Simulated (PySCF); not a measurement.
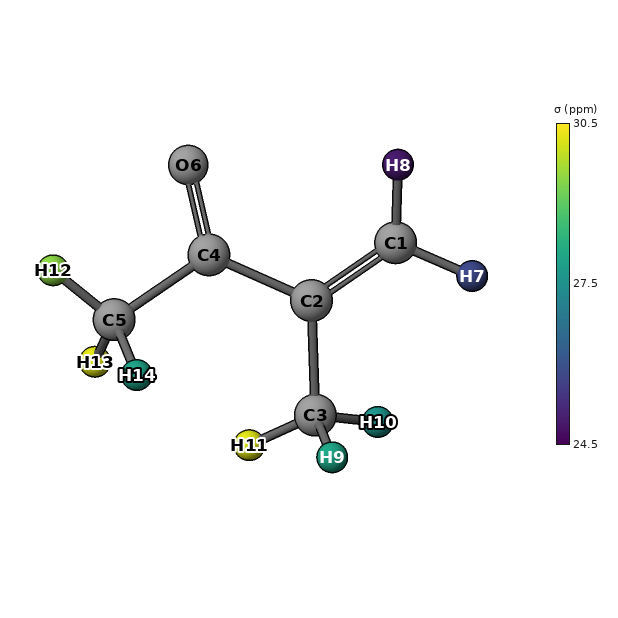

Atoms are coloured by their isotropic NMR shieldings (H only, the others grey). Geometry: a frame of a GFN2-xTB molecular-dynamics simulation, not a minimum. Method: GIAO PBE0/pcSseg-1 NMR shielding, non-relativistic, gas phase (PySCF 2.14.0).

List the isotropic NMR shieldings of the H atoms.

```csv
atom,σ (ppm)
H7,25.83
H8,24.93
H9,28.03
H10,27.60
H11,30.18
H12,29.45
H13,30.21
H14,27.96
```

Run time: the PBE0/pcSseg-1 NMR shielding run behind this (14 atoms in its input) took 35 s (wall time) on one thread (processor not recorded).
